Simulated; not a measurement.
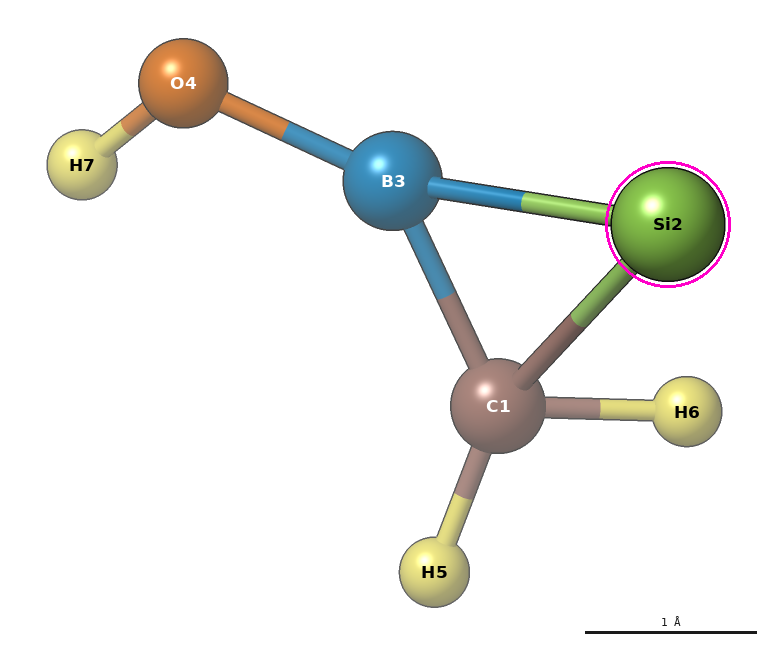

Orthographic view. Atoms fade into the background with distance from the viewer. The computed structure is the end point of a PBE0-D4/def2-TZVP optimisation. No frequency run is at hand to confirm it as a minimum.

Which atoms are bonded to the circled atom?

The circled atom is Si2; it is bonded to C1, B3.

Which atom is nearest the viewer?

Si2, 1.2 Å in front of the mean position.

What is the shortest path along bonds from the circled atom to H7?

Si2–B3–O4–H7, 3 bonds; through space the two are 3.86 Å apart.

Cost: the PBE0-D4/def2-TZVP run behind this (7 atoms in its input) took 33 s of wall time on 2 threads of AMD EPYC 9R45. The host was shared, so the time is rough. The program was a development build.
